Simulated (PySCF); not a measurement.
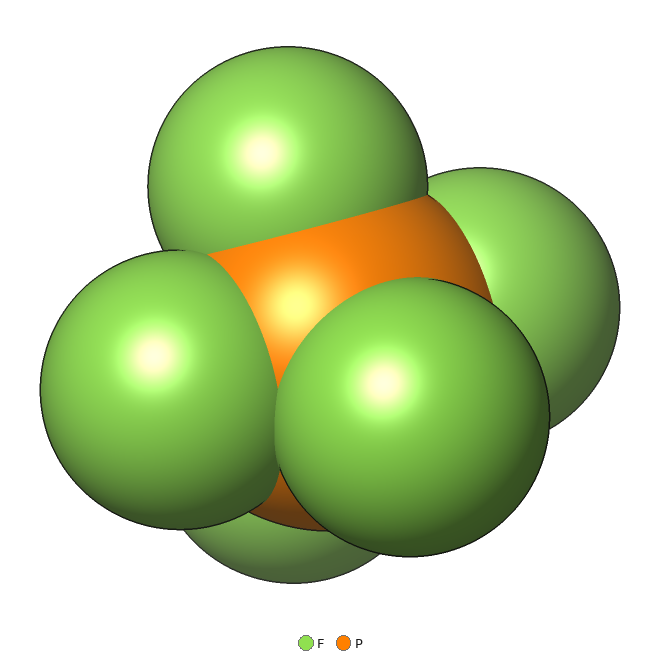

Computed geometry: PBE0-D3(BJ)/def2-SVP optimisation. No frequency run is at hand to confirm it as a minimum.

Give the structural formula.

SMILES: FP(F)(F)(F)F

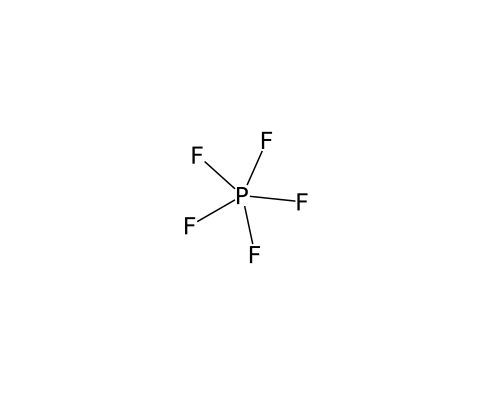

Run time: the PBE0-D3(BJ)/def2-SVP geometry optimisation behind this needed 26 s of wall time on one thread of Arm Neoverse V2. Shared host.
